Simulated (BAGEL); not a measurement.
# SiH2SF (SMILES F[SiH]S): ROHF/def2-TZVP (density fitting with qzvpp-jkfit)

What is the energy change on altering one bond length of SiH2SF at ROHF/def2-TZVP (density fitting with qzvpp-jkfit)? 

The results are computed with BAGEL 1.2.2.

3 further runs of the same task are left out: 2 that didn't finish, 1 set aside as unsound or not needed.

## 1. The system as given

SiH2SF has 5 atoms, charge 0, and is taken as a doublet. SMILES: `F[SiH]S`. Geometry: relaxed at PBE0-D4/def2-TZVP. This is one conformer, not always the lowest.

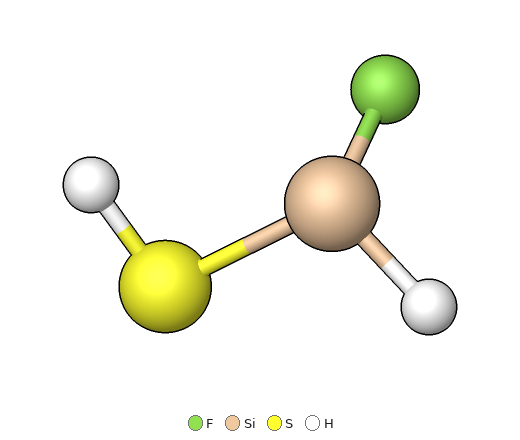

The structure, seen from a chosen angle (fluorine green, silicon light orange, sulfur yellow, hydrogen white).

## 2. The energy at ROHF/def2-TZVP (density fitting with qzvpp-jkfit)

Contents of calc.json:

```json
{ "bagel" : [

{
  "title" : "molecule",
  "basis" : "def2-tzvp.json",
  "df_basis" : "qzvpp-jkfit",
  "angstrom" : true,
  "geometry" : [
    { "atom" : "F", "xyz" : [   -1.242300,   -0.527200,    1.134200 ] },
    { "atom" : "Si", "xyz" : [   -0.629400,   -0.168000,   -0.303300 ] },
    { "atom" : "S", "xyz" : [    1.400700,    0.438500,   -0.191800 ] },
    { "atom" : "H", "xyz" : [   -0.621800,   -1.416500,   -1.115500 ] },
    { "atom" : "H", "xyz" : [    1.142700,    1.599500,    0.435000 ] }
  ]
},
{
  "title" : "rohf",
  "charge" : 0,
  "nopen" : 1
},
{
  "title" : "print",
  "file" : "orbitals.molden",
  "orbitals" : true
}

]}
```

The basis set def2-TZVP is read from a file made from the Basis Set Exchange's data (not shown).

Launch:

```
BAGEL_NUM_THREADS=1 BAGEL calc.json > calc.out
```

Log:

```text
* using 1 threads per process

  ===============================================================
  ===============================================================

  *** Geometry ***

  { "atom" : "F", "xyz" : [     -2.347607,     -0.996264,      2.143327 ] },
  { "atom" : "Si", "xyz" : [     -1.189394,     -0.317474,     -0.573154 ] },
  { "atom" : "S", "xyz" : [      2.646939,      0.828645,     -0.362449 ] },
  { "atom" : "H", "xyz" : [     -1.175032,     -2.676797,     -2.107989 ] },
  { "atom" : "H", "xyz" : [      2.159390,      3.022617,      0.822031 ] },

  Number of auxiliary basis functions:      369

  Since a DF basis is specified, we compute 2- and 3-index integrals:
    o Being stored without compression. Storage requirement is 0.040 GB

  Number of basis functions:      117
  Number of electrons      :       41

    * METHOD: MOLECULE                             0.16

  *** Open-shell HF ***

  === Nuclear Repulsion ===
   142.4844046987

      * DIIS with orbital gradients will be used.

  === ROHF iteration (def2-tzvp.json) ===
      0       -787.00939684          0.03477850           0.14
      1       -787.11082047          0.02532411           0.14
      2       -787.15463709          0.01683148           0.14
      3       -787.18689442          0.00130677           0.14
      4       -787.18797119          0.00042051           0.14
      5       -787.18820966          0.00014621           0.14
      6       -787.18826491          0.00003820           0.14
      7       -787.18828139          0.00001286           0.15
      8       -787.18828456          0.00000552           0.15
      9       -787.18828541          0.00000216           0.15
     10       -787.18828553          0.00000086           0.15
     11       -787.18828560          0.00000041           0.15
     12       -787.18828560          0.00000017           0.14
     13       -787.18828560          0.00000006           0.14
     14       -787.18828560          0.00000003           0.14
     15       -787.18828560          0.00000001           0.15
     16       -787.18828560          0.00000001           0.15
    * SCF iteration converged.

    * S^2 (ROHF) is 0.7500

    * Permanent dipole moment:
           (    0.070047,    -0.365781,     0.321941) a.u.

    * METHOD: ROHF                                 2.64

    * METHOD: PRINT                                0.02

  ===============================================================
```

Run time: 3 s. Hardware: 1 thread of Arm Neoverse V2, shared host; peak memory 0.12 GiB.

## 3. The distorted shape

Contents of input.json:

```json
{ "bagel": [

{
  "title": "molecule",
  "basis": "def2-tzvp.json",
  "df_basis": "qzvpp-jkfit",
  "angstrom": true,
  "geometry": [
    { "atom": "F", "xyz": [      -1.113295,      -1.107723,       0.820787 ] },
    { "atom": "Si", "xyz": [      -0.500395,      -0.748523,      -0.616713 ] },
    { "atom": "S", "xyz": [       1.529705,      -0.142023,      -0.505213 ] },
    { "atom": "H", "xyz": [      -0.492795,      -1.997023,      -1.428913 ] },
    { "atom": "H", "xyz": [       1.142700,       1.599500,       0.435000 ] }
  ]
},

{
  "title": "rohf",
  "nopen": 1
},

{
  "title": "print",
  "file": "orbitals.molden",
  "orbitals": true
}

]}
```

The basis set def2-TZVP is read from a file made from the Basis Set Exchange's data (not shown).

Launch:

```
BAGEL_NUM_THREADS=1 BAGEL input.json > input.out
```

Log:

```text
* using 1 threads per process

  ===============================================================
  ===============================================================

  *** Geometry ***

  { "atom" : "F", "xyz" : [     -2.103823,     -2.093293,      1.551063 ] },
  { "atom" : "Si", "xyz" : [     -0.945610,     -1.414503,     -1.165419 ] },
  { "atom" : "S", "xyz" : [      2.890724,     -0.268385,     -0.954714 ] },
  { "atom" : "H", "xyz" : [     -0.931248,     -3.773827,     -2.700254 ] },
  { "atom" : "H", "xyz" : [      2.159390,      3.022617,      0.822031 ] },

  Number of auxiliary basis functions:      369

  Since a DF basis is specified, we compute 2- and 3-index integrals:
    o Being stored without compression. Storage requirement is 0.040 GB

  Number of basis functions:      117
  Number of electrons      :       41

    * METHOD: MOLECULE                             0.17

  *** Open-shell HF ***

  === Nuclear Repulsion ===
   139.8430260398

      * DIIS with orbital gradients will be used.

  === ROHF iteration (def2-tzvp.json) ===
      0       -786.90249405          0.03487246           0.15
      1       -787.01165843          0.02523540           0.15
      2       -787.05758257          0.01671077           0.15
      3       -787.09004559          0.00145033           0.15
      4       -787.09169286          0.00061501           0.15
      5       -787.09214550          0.00025994           0.15
      6       -787.09225961          0.00007617           0.14
      7       -787.09230065          0.00002994           0.14
      8       -787.09230736          0.00001445           0.15
      9       -787.09230922          0.00000607           0.15
     10       -787.09230920          0.00000292           0.15
     11       -787.09230917          0.00000145           0.15
     12       -787.09230915          0.00000065           0.15
     13       -787.09230913          0.00000026           0.15
     14       -787.09230914          0.00000013           0.14
     15       -787.09230915          0.00000007           0.15
     16       -787.09230916          0.00000004           0.15
     17       -787.09230916          0.00000002           0.15
     18       -787.09230916          0.00000001           0.15
    * SCF iteration converged.

    * S^2 (ROHF) is 0.7500

    * Permanent dipole moment:
           (    0.086654,    -0.325584,     0.341531) a.u.

    * METHOD: ROHF                                 2.96

    * METHOD: PRINT                                0.02

  ===============================================================
```

It took 3.3 s on 1 thread of Arm Neoverse V2, shared host; peak memory 0.12 GiB.

## 4. Outcome

At ROHF/def2-TZVP (density fitting with qzvpp-jkfit):

```
                                                         quantity          value
                                        first shape: total energy  -787.18829 Eh
                                       first shape: dipole moment         1.25 D
                                                first shape: ⟨S²⟩          0.750
                                    distorted shape: total energy  -787.09231 Eh
                                   distorted shape: dipole moment         1.22 D
                                            distorted shape: ⟨S²⟩          0.750
energy change with the S3–H5 bond stretched from 1.344 to 2.017 Å       2.612 eV
```

With the S3–H5 bond stretched from 1.344 to 2.017 Å the energy rises by 2.61 eV (252 kJ/mol). The first shape isn't relaxed at this level, so the change isn't measured from a minimum.
